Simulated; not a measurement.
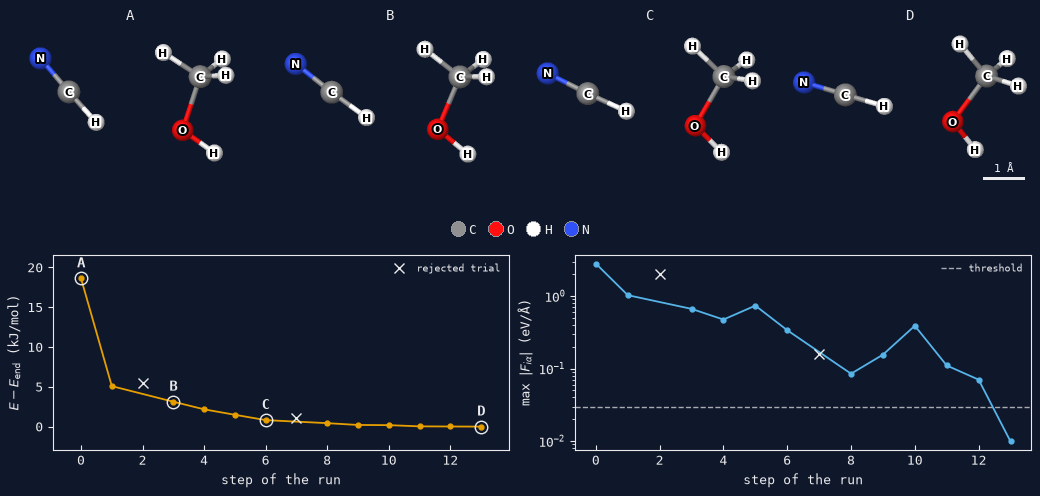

Frames of a relaxation of C2H5NO (coarse preliminary run), marked on the history of the run. Style: ball-and-stick. Shown from a free direction.

The calculation used an electronic-structure code, RKS PBE-D4/def2-SVP. Set-up: force threshold 0.03 eV/Å; at most 250 steps.

### Describe the path.

The atom that moves furthest after the best rigid fit is the N atom (0.76 Å). By element the largest moves are N 0.76 Å, H 0.58 Å, O 0.34 Å, C 0.20 Å. Some distances before and after: C–H 1.061 → 1.106 Å, C–N 1.139 → 1.168 Å, C–H 1.090 → 1.108 Å, H–O 0.963 → 0.974 Å. The energy falls by 18.6 kJ/mol in 11 accepted moves (13 points after the start). The largest force component goes from 2.8 to 0.0099 eV/Å. The line search rejected the trial steps at points 2, 7 of the run, counted from 0. From step 0 to 3: an H atom moves most (0.28 Å), energy −15.5 kJ/mol. From step 3 to 6: the N atom moves most (0.33 Å), energy −2.31 kJ/mol. From step 6 to 13: the N atom moves most (0.28 Å), energy −0.82 kJ/mol.

Limits of the set-up: the start holds two separate molecules, 2.2 Å apart at their closest, whose relative position is a soft coordinate.

The run behind this (9 atoms in its input) took 10 s (wall time) on 4 threads of Arm Neoverse V1. The command was `dft run in.yaml --threads 4 --pin off --events-out ev --progress --plain --max-ram 9574MiB`. The host was shared with other jobs. The program was a development build.
